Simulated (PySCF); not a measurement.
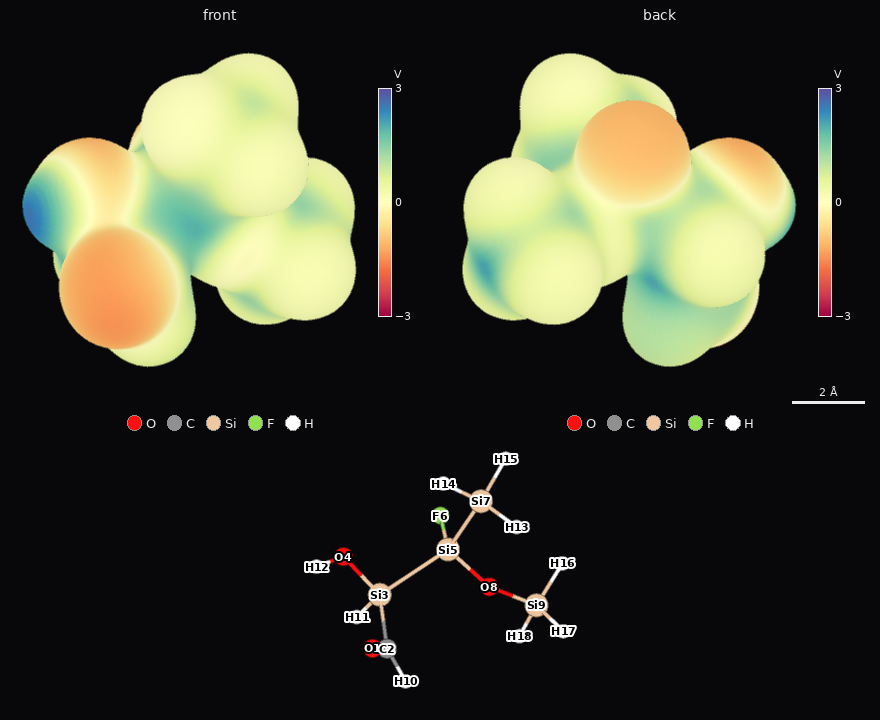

*CH9FO3Si4. The molecular electrostatic potential painted on the density surface at 0.002 e/bohr³, seen from the front and from behind; the colour scale runs from red (negative) to blue (positive). The bare structure is drawn below in the same view.*

Geometry: GFN2-xTB.

Method: PBE0/pcSseg-1, SCF density, gas phase, non-relativistic in PySCF 2.14.0.

Input

```
{"job": {"kind": "nmr", "xc": "PBE0", "basis": "pcSseg-1"}, "charge": 0, "multiplicity": 1}
O      3.097743     0.346203    -1.806919
C      2.218089    -0.474535    -1.674909
Si     1.658533    -1.097759     0.049568
O      2.724783    -0.575023     1.161494
Si    -0.264137    -0.079627     0.779445
F     -0.804453    -1.001490     2.011521
Si    -0.497559     2.128827     1.454300
O     -1.355955    -0.359348    -0.392692
Si    -2.806438    -0.670713    -1.049379
H      1.717356    -0.872797    -2.582628
H      1.770050    -2.562808    -0.114997
H      3.659434    -0.512467     0.982259
H     -0.898011     3.006599     0.344606
H      0.769332     2.635647     1.997602
H     -1.505825     2.315503     2.509146
H     -3.828248    -0.447947    -0.028409
H     -2.897984     0.288651    -2.147348
H     -2.765471    -2.060600    -1.504317
```

Launched as:

```sh
OMP_NUM_THREADS=1 python probes_run.py task.json out
```

Where is the surface potential most negative and most positive?

Answer. The most negative region (about −1.4 V) lies over O1, the most positive (about +2.4 V) over H12. O1 is a likely acceptor of a hydrogen bond.

The PBE0/pcSseg-1 NMR shielding run behind this (18 atoms in its input) needed 2 min of wall time on one thread of Arm Neoverse N1, with a peak memory of 1.1 GiB. The host was shared with other jobs.
